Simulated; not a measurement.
# Band gap of Si2MoN4 (MoSi2N4 type monolayer) from density functionals to GW

What gap does each level of theory give for Si2MoN4 (MoSi2N4 type monolayer), and in what time?

Calculated with an electronic-structure code; density functionals, hybrids and G0W0, plane waves, PAW.

## Step 1: Set-up

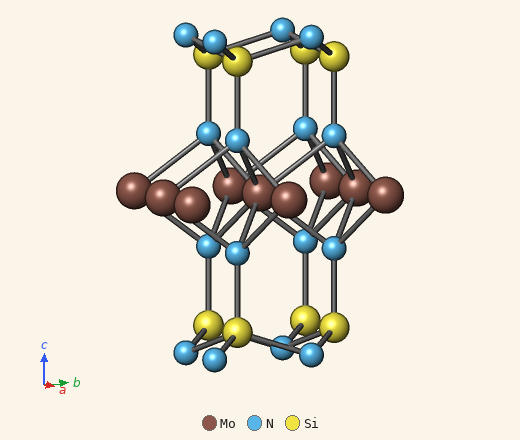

The cell as given, from the side, with the c axis up (molybdenum brown, nitrogen blue, silicon yellow). 2×2×1 cells are drawn. Bonds to atoms that aren't drawn are left out. Some periodic images of atoms are drawn too.

The cell holds 7 atoms: 1 Mo, 4 N and 2 Si. Its edges and angles: a = 2.878 Å, b = 2.878 Å, c = 37.100 Å, α = 90.0°, β = 90.0°, γ = 120.0°. It derives from Mo1N4Si2. Vacuum lies along c.

The structure was relaxed with PBEsol-D3(BJ). At the settings of the band run the largest force is still 0.09 eV/Å. The runs that relaxed it are not among those shown. The Coulomb interaction is cut off across the vacuum.

The logs state that the PAW files were generated under PBE.

## Step 2: PBEsol on the 9×9×1 mesh

Levels along a band path and on the mesh show where this functional puts the band edges.

This step: DFT, PBEsol, plane waves, PAW; PAW set soft_1.

input.yaml

```yaml
crystal:
  lattice:
    - [2.8780340229, 0.0, 0.0]
    - [-1.4390170115, 2.4924505768, 0.0]
    - [0.0, 0.0, 37.1]
  atoms:
    - { symbol: Mo, position: [0.0, 0.0, 0.5] }
    - { symbol: "N", position: [0.3333333333, 0.6666666667, 0.5332612056] }
    - { symbol: "N", position: [0.3333333333, 0.6666666667, 0.4667387944] }
    - { symbol: Si, position: [0.3333333333, 0.6666666667, 0.5800318078] }
    - { symbol: Si, position: [0.3333333333, 0.6666666667, 0.4199681922] }
    - { symbol: "N", position: [0.6666666667, 0.3333333333, 0.593824925] }
    - { symbol: "N", position: [0.6666666667, 0.3333333333, 0.406175075] }
  periodic: [true, true, false]
kpoints:
  mp_grid: { grid: [9, 9, 1] }
  band_path:
    path:
      - [0, 0, 0]
      - [0.5, 0, 0]
      - [0.3333333333333, 0.3333333333333, 0]
      - [0, 0, 0]
    npoints: 10
hamiltonian:
  xc: pbesol
  pseudopotentials: { kind: paw, paw: { folder: soft_1 }, xc_functional: pbe }
scf:
  occupations: { method: fermi_dirac, width: 0.02 }
  n_extra_bands: 6
output:
  eigenvalues: true
  forces: true
  stress: true
  write_density: true
  write_potential: true
  elf: true
  volumetric_format: npy
```

Command:

```
> dft run input.yaml --threads 2 --pin off --max-ram 92160MiB --backend cuda --events-out ev --progress --plain --runs-dir out --devices 1 --max-vram 13GiB
```

Numbers of over 12 decimals in the logs are rounded to 6 here.

What it wrote:

```text
scf.n_extra_bands = 6 over 21 filled bands (N_el = 42.0): the run solves 27 bands
GPUs: using 1 of 1 available (devices: 1).
Engine: dft, x86_64-unknown-linux-gnu
Pseudopotentials: kind: paw
Pseudopotential: Mo, paw, valence charge 14, recommended cutoff 420 eV (normal), soft_1/Mo.paw
Pseudopotential: N, paw, valence charge 5, recommended cutoff 420 eV (normal), soft_1/N.paw
Pseudopotential: Si, paw, valence charge 4, recommended cutoff 420 eV (normal), soft_1/Si.paw
Functional definition: PBEsol
  exchange = pbesol_x
  correlation = pbesol_c
device memory: the entry about to start is reckoned to put 2.0 GiB on a device that reports 47.1 GiB free (of which the cap on the GPU budget leaves the run 13.0 GiB)
GPU FFT provider: cuFFT
GPU libraries: cuBLAS 13.8.2, cuFFT 12.4.0, cuSOLVER 12.3.4
Crystal: 7 atoms, lattice volume = 266.132 Å³
Basis set: ecut = 420 eV, 5223 PW (Γ), exchange–correlation on 40×40×500 points (8 copies of the dense FFT grid, shifted against one another)
Bands: 27, of which v1, the nominal top of the filled ones, is band 21 counted from 1 (20 counted from 0)
Symmetry: 12 space group operations
Space group: P-6m2 (ITA 187), of the structure as read, at distance tolerance 6.4e-5 Å
k-points: 12 of 81 (time reversal used)
Non-local potential: Mo, projectors of the file, l = 0: 3, l = 1: 2, l = 2: 2, l = 3: 1
Non-local potential: N, projectors of the file, l = 0: 2, l = 1: 2, l = 2: 1
Non-local potential: Si, projectors of the file, l = 0: 2, l = 1: 2, l = 2: 1
PAW form: soft (Blöchl's): semilocal exchange-correlation on the pseudo side does not see the compensation charge
PAW frozen core: Mo, regenerated for the run's functional, and the local potential with it (the file was generated under x = pbe(κ = 0.804, μ = 0.219515), c = pbe(β = 0.066725))
PAW frozen core: N, regenerated for the run's functional, and the local potential with it (the file was generated under x = pbe(κ = 0.804, μ = 0.219515), c = pbe(β = 0.066725))
PAW frozen core: Si, regenerated for the run's functional, and the local potential with it (the file was generated under x = pbe(κ = 0.804, μ = 0.219515), c = pbe(β = 0.066725))
PAW one-centre angular grid: Mo, 590 points (default); XC on 64 Gauss nodes
PAW one-centre angular grid: N, 110 points (default); XC on 64 Gauss nodes
PAW one-centre angular grid: Si, 110 points (default); XC on 64 Gauss nodes
Initial density: superposition of atomic densities (neutral atoms: chi_scale 0, normalization atom)
Initial wavefunctions: pseudopotential atomic-orbital guess
GPU buffer pool allocated for 100000 grid points (all kernels)
GPU transforms: local potential and band sums: pruned to the plane-wave sphere, on 20×20×250
Functional: x = pbesol(κ = 0.804, μ = 0.123457), c = pbesol(β = 0.046)
SCF iter   1: F=—  HF=-7671.175389 eV  |F-HF|=—  |Δ(HF+E_count)|=         —  Δρ=1.04e-1  dr2=3.38e1  ethr=3.10e-3  ⟨swp⟩=16.2  Hψ=3078  notcnv=0
preconditioner: auto → Resta (q_TF=auto, 2.006 Å⁻¹)  ε∞=2.0  [insulator: Δε(μ)=2.079 eV  Ē_g=13.444 eV  σ=0.020 eV  W_gap=1.00  n_scr=22 (ndim 8)  ℏωp=13.3 eV  f_vac=0.710  D(μ)=0.00/eV (n_scr^D=0)  ε∞_Penn≈2.0  vacuum switching on, ρ_ref=1.3e-2 e/Å³]
SCF iter   2: F=—  HF=-7664.456178 eV  |F-HF|=—  |Δ(HF+E_count)|=    6.72e0  Δρ=6.43e-2  dr2=1.69e1  ethr=3.10e-3  ⟨swp⟩=6.2  Hψ=1359  notcnv=0  defer=24
SCF iter   3: F=—  HF=-7662.243337 eV  |F-HF|=—  |Δ(HF+E_count)|=    2.21e0  Δρ=2.27e-2  dr2=1.57e0  ethr=3.10e-3  ⟨swp⟩=5.1  Hψ=1006  notcnv=0  defer=12
SCF iter   4: F=—  HF=-7661.934708 eV  |F-HF|=—  |Δ(HF+E_count)|=   3.09e-1  Δρ=1.02e-2  dr2=1.63e-1  ethr=3.10e-3  ⟨swp⟩=2.7  Hψ=598  notcnv=0  defer=12
SCF iter   5: F=—  HF=-7661.943187 eV  |F-HF|=—  |Δ(HF+E_count)|=   8.48e-3  Δρ=4.54e-3  dr2=7.60e-2  ethr=3.88e-4  ⟨swp⟩=3.4  Hψ=871  notcnv=0  defer=12
SCF iter   6: F=—  HF=-7661.930390 eV  |F-HF|=—  |Δ(HF+E_count)|=   1.28e-2  Δρ=2.24e-3  dr2=1.81e-2  ethr=1.81e-4  ⟨swp⟩=2.9  Hψ=583  notcnv=0  defer=12
SCF iter   7: F=—  HF=-7661.928476 eV  |F-HF|=—  |Δ(HF+E_count)|=   1.91e-3  Δρ=4.77e-4  dr2=6.04e-4  ethr=4.30e-5  ⟨swp⟩=3.5  Hψ=719  notcnv=0  defer=12
SCF iter   8: F=—  HF=-7661.928237 eV  |F-HF|=—  |Δ(HF+E_count)|=   2.39e-4  Δρ=1.76e-4  dr2=5.56e-5  ethr=1.44e-6  ⟨swp⟩=4.0  Hψ=835  notcnv=0  defer=12
SCF iter   9: F=—  HF=-7661.928205 eV  |F-HF|=—  |Δ(HF+E_count)|=   3.23e-5  Δρ=6.58e-5  dr2=3.01e-5  ethr=1.32e-7  ⟨swp⟩=3.7  Hψ=768  notcnv=0  defer=12
SCF iter  10: F=—  HF=-7661.928201 eV  |F-HF|=—  |Δ(HF+E_count)|=   3.82e-6  Δρ=1.39e-5  dr2=9.83e-7  ethr=7.18e-8  ⟨swp⟩=3.0  Hψ=540  notcnv=0  defer=12
SCF iter  11: F=-7661.928201 eV  HF=-7661.928201 eV  |F-HF|=1.82e-8  |Δ(HF+E_count)|=   6.40e-8  Δρ=2.05e-6  dr2=2.89e-8  ethr=2.38e-10  ⟨swp⟩=28.8  Hψ=5014  notcnv=0
SCF 1 converged in 11 iterations: F = -7661.928201 eV  dr2 = 2.89e-8
[...]
device memory: the entry about to start is reckoned to put 2.3 GiB on a device that reports 46.3 GiB free (of which the cap on the GPU budget leaves the run 13.0 GiB)
NSCF: frozen V_eff on 31 k-points, pencils in batches of 32, up to order 120
WARN: The output density's exchange-correlation potential varies sharply where the density is thin. Do not read a vacuum level from v_tot or v_xc, or from such a field of the output density. On a cell that repeats whose density bears no net charge and no dipole along the vacuum's axis use v_es (v_loc + v_h of the components); under efield.dipole_correction with no amplitude use v_es + v_field, which holds any externa [...]
SCF converged after 11 iterations
Free energy (F): -7661.928201 eV
Harris-Foulkes:  -7661.928201 eV  (|F-HF|=1.82e-8)
Internal energy: -7661.928201 eV  (E = F + TS)
E sigma→0 (E₀):  -7661.928201 eV
Fermi energy:    -4.531044 eV
--- Per-component energies (eV) ---
  E_band       = -818.454693
  E_kinetic    = 1037.945689
  E_local      = -150279.866360  (includes V_loc(G=0)·N_el)
  E_nonlocal   = 331.487647
  E_hartree    = 74479.733510
  E_xc         = -528.162022
  E_vxc        = -622.026058  (∫ρ·V_xc dr)
  E_paw        = -4643.122500  (= ΣΔE_a)
  E_vpaw       = -245.426322  (= ΣTr[D̂ρ^β])
  E_aug_tail   = 0.003463  (compensation charges beyond the density's cutoff)
  E_ewald      = 71939.667556
  E_core_change = 0.384817  (= ΣΔE_core)
  E_smearing   = -0.000000  (= −TS)
  E_closure    = -0.000000  (closes the sum)
  Σ components = -7661.928201   (vs F -7661.928201, Δ=0.00e0)
--- Forces (eV/Å), atoms counted from 1 ---
  atom   1  Mo     0.00000000    -0.00000000     0.00000000
  atom   2  N      0.00000000    -0.00000000     0.02020128
  atom   3  N      0.00000000    -0.00000000    -0.02020128
  atom   4  Si     0.00000000    -0.00000000     0.08698718
  atom   5  Si     0.00000000    -0.00000000    -0.08698718
  atom   6  N      0.00000000     0.00000000     0.03716845
  atom   7  N      0.00000000     0.00000000    -0.03716845
  max |Σ_I F_I| component: 3.89e-16 eV/Å
--- 2D stress c σ (N/m, compression-positive) ---
        3.291772       0.000000       0.000000
        0.000000       3.291772       0.000000
        0.000000       0.000000       0.000000
  P = ½ c Tr σ = 3.2918 N/m
--- Band table (eV; the first three rows and the last of 12) ---
  k-point 0: bands = [... 17 lower, -8.0668, -8.0668, -7.7987, -5.4136, -2.5556, -2.5556, -2.2553, -2.2553, ... 2 higher]
  k-point 1: bands = [... 17 lower, -8.3326, -8.3038, -7.5922, -5.6818, -2.7313, -2.6006, -2.3279, -1.9202, ... 2 higher]
  k-point 2: bands = [... 17 lower, -8.7347, -8.6495, -7.7259, -6.4325, -2.6587, -2.6446, -2.0436, -1.2107, ... 2 higher]
  k-point 11: bands = [... 17 lower, -8.5205, -8.0707, -7.6993, -5.7795, -3.6346, -1.2161, -0.3812, -0.2493, ... 2 higher]
```

The job ended after 7 s (1 × NVIDIA H100 80GB HBM3 (shared by 6 runs) with 2 threads of AMD EPYC 7R13 (Zen 3), shared host; peak memory 0.99 GiB).

Numbers from this step:

- filled bands: 21
- gap: 1.779 eV
- valence top at: Γ
- conduction bottom at: K
- least direct gap: 2.145 eV
- cell height: 37.1 Å
- thickness between outer atoms: 6.962 Å
- ionisation potential (top face): 5.414 eV
- electron affinity (top face): 3.635 eV

Over mesh and path the gap is 1.779 eV, from k = Γ to k = (0.333, 0.333, 0.000). The least direct gap found is 2.145 eV, at k = (0.333, 0.333, 0.000). The program's warnings for this run: xc potential rough in thin density.

## Step 3: PBEsol+SOC on the 9×9×1 mesh

This run has two-component orbitals with spin-orbit coupling.

This step: DFT, PBEsol with spin-orbit coupling, plane waves, PAW; PAW set soft_1.

Edit input.yaml of step 2 so:

```diff
@@ -17,14 +17,13 @@
   band_path:
-    path:
-      - [0, 0, 0]
-      - [0.5, 0, 0]
-      - [0.3333333333333, 0.3333333333333, 0]
-      - [0, 0, 0]
-    npoints: 10
+    path: [[0.0, 0.0, 0.0], [0.5, 0.0, 0.0], [0.3333333333, 0.3333333333, 0.0]]
+    npoints: 1
 hamiltonian:
   xc: pbesol
-  pseudopotentials: { kind: paw, paw: { folder: soft_1 }, xc_functional: pbe }
+  pseudopotentials: { kind: paw_fr, paw: { folder: soft_1 }, xc_functional: pbe }
 scf:
-  occupations: { method: fermi_dirac, width: 0.02 }
-  n_extra_bands: 6
+  occupations: { method: fixed }
+  n_extra_bands: 12
+magnetization:
+  noncollinear: true
+  spin_orbit: true
 output:
@@ -33,5 +32 @@
   stress: true
-  write_density: true
-  write_potential: true
-  elf: true
-  volumetric_format: npy
```

What it wrote:

```text
[...]
GPUs: using 1 of 1 available (devices: 1).
[...]
non-collinear run that drives no moment, with spin-orbit: no starting moment large enough to seed its density (crystal.atoms[].spin), no starting occupations that ask for one, no magnetisation constraint and no magnetic field, so the semilocal B_xc is pinned to zero
[...]
GPU FFT provider: cuFFT
GPU libraries: cuBLAS 13.8.2, cuFFT 12.4.0, cuSOLVER 12.3.4
Crystal: 7 atoms, lattice volume = 266.132 Å³
Basis set: ecut = 420 eV, 5223 PW (Γ), exchange–correlation on 40×40×500 points (8 copies of the dense FFT grid, shifted against one another)
Bands: 54, of which v1, the nominal top of the filled ones, is band 42 counted from 1 (41 counted from 0)
Symmetry: 12 space group operations + 12 with time reversal
[...]
k-points: 12 of 81 (time reversal used)
[...]
atom   3  N     -0.00000000    -0.00000000    -0.02014224
  atom   4  Si     0.00000000    -0.00000000     0.08664802
  atom   5  Si     0.00000000    -0.00000000    -0.08664802
  atom   6  N      0.00000000     0.00000000     0.03718899
  atom   7  N     -0.00000000     0.00000000    -0.03718899
  max |Σ_I F_I| component: 4.26e-16 eV/Å
--- 2D stress c σ (N/m, compression-positive) ---
        3.285325       0.000000       0.000000
       -0.000000       3.285325       0.000000
        0.000000       0.000000       0.000000
  P = ½ c Tr σ = 3.2853 N/m
--- Band table (eV; the first three rows and the last of 12) ---
  k-point 0: bands = [... 38 lower, -7.7994, -7.7994, -5.4135, -5.4135, -2.6046, -2.6046, -2.5145, -2.5145, ... 8 higher]
  k-point 1: bands = [... 38 lower, -7.5930, -7.5930, -5.6815, -5.6815, -2.7476, -2.7476, -2.5910, -2.5910, ... 8 higher]
  k-point 2: bands = [... 38 lower, -7.7263, -7.7263, -6.4317, -6.4317, -2.6971, -2.6971, -2.6115, -2.6115, ... 8 higher]
  k-point 11: bands = [... 38 lower, -7.7139, -7.6835, -5.8429, -5.7150, -3.6371, -3.6344, -1.3091, -1.1257, ... 8 higher]
[key lines of the parts left out:]
SCF converged after 10 iterations
Magnetization: |M| = 0.0000 μB,  M = (+0.0000, +0.0000, +0.0000) μB
Free energy (F): -7663.079553 eV
Fermi energy:    -5.413506 eV
```

Run time: 9.8 s. Hardware: 1 × NVIDIA H100 80GB HBM3 (shared by 6 runs) with 2 threads; peak memory 1 GiB; 14 s of CPU time.

Numbers from this step:

```yaml
gap: 1.776 eV
valence_top_at: Γ
conduction_bottom_at: K
least_direct_gap: 2.078 eV
cell_height: 37.1 Å
thickness_between_outer_atoms: 6.962 Å
ionisation_potential_top_face: 5.414 eV
electron_affinity_top_face: 3.637 eV
```

Over mesh and listed points the gap is 1.776 eV, from k = Γ to k = (0.333, 0.333, 0.000). The least direct gap found is 2.078 eV, at k = (0.333, 0.333, 0.000). PBEsol+SOC against PBEsol: 1.776 − 1.779 = −0.003 eV, with the same mesh, set of files (read in its fully relativistic form for the spin-orbit run) and cutoff, and both edges at the same k points. The spin-orbit run sees mesh and listed points alone, so its gap is an upper bound: the coupling can move an edge off these points, the more so as this crystal has no centre of inversion, and the change over the zone, its sign included where it is small, is not known.

## Step 4: HSE06 on the 9×9×1 mesh

HSE06 mixes in a quarter of exact exchange at short range.

This step: DFT, HSE06, plane waves, PAW; PAW set soft_1.

Edit input.yaml of step 3 so:

```diff
@@ -20,13 +20,8 @@
 hamiltonian:
-  xc: pbesol
-  pseudopotentials: { kind: paw_fr, paw: { folder: soft_1 }, xc_functional: pbe }
+  xc: hse06
+  pseudopotentials: { kind: paw, paw: { folder: soft_1 } }
 scf:
   occupations: { method: fixed }
-  n_extra_bands: 12
-magnetization:
-  noncollinear: true
-  spin_orbit: true
+  n_extra_bands: 6
 output:
   eigenvalues: true
-  forces: true
-  stress: true
```

What it wrote:

```text
[...]
GPUs: using 1 of 1 available (devices: 1).
[...]
davidson cushion auto → on  (no smearing: the cushion is to keep the highest requested band from converging to the state above it; pin scf.eigensolver.cushion to override)
[...]
GPU FFT provider: cuFFT
GPU libraries: cuBLAS 13.8.2, cuFFT 12.4.0, cuSOLVER 12.3.4
Crystal: 7 atoms, lattice volume = 266.132 Å³
Basis set: ecut = 420 eV, 5223 PW (Γ)
[...]
k-point 0: bands = [... 17 lower, -8.8547, -8.8547, -8.6879, -5.9354, -2.1677, -2.1677, -1.7085, -1.7085, ... 2 higher]
  k-point 1: bands = [... 17 lower, -9.1858, -9.1161, -8.4630, -6.2415, -2.3490, -2.2228, -1.7817, -1.3447, ... 2 higher]
  k-point 2: bands = [... 17 lower, -9.6598, -9.5675, -8.6141, -7.0423, -2.2953, -2.2905, -1.4718, -0.5694, ... 2 higher]
  k-point 11: bands = [... 17 lower, -9.4098, -9.0482, -8.6089, -6.2284, -3.5910, -0.6820, 0.3120, 0.5190, ... 2 higher]
  the weakly bound empty levels are not read free of the cell's end (exact_exchange)
[key lines of the parts left out:]
Free energy (F): -7772.939023 eV
Fermi energy:    -5.935422 eV
```

Wall time 28 s (1 × NVIDIA H100 80GB HBM3 (shared by 6 runs) with 2 threads); peak memory 1.8 GiB.

Numbers from this step:

| Property | Result |
| --- | --- |
| gap | 2.344 eV |
| valence top at | Γ |
| conduction bottom at | K |
| least direct gap | 2.637 eV |
| ionisation potential (top face) | 5.936 eV |
| electron affinity (top face) | 3.591 eV |
| exact-exchange fraction | 0.25 |

Over mesh and listed points the gap is 2.344 eV, from k = Γ to k = (0.333, 0.333, 0.000). The least direct gap found is 2.637 eV, at k = (0.333, 0.333, 0.000). HSE06 against PBEsol: 2.344 − 1.779 = +0.565 eV, with the same mesh, files and cutoff, and both edges at the same k points. The program's warnings for this run: metallic iterate.

(Part 1 of 2 ends here.)

[Paths, hosts, dates, memory and timing lines, banners, echoed tables and standing remarks are left out of the program output.]

[Logs are printed without paths, hosts, clocks, repeated set-up lines and the standing remarks that a program may print on its own settings, such as how far it seeks lower states.]

[Runs of the session that timed out or met a known fault of the program may be left out.]

[Cells called generated may have been cut or substituted from an entry of the Crystallography Open Database or the Materials Project.]

[Hosts, paths, dates, database ids (printed as entryN), source tags and the programs' standing remarks are cut or masked in the printed files.]
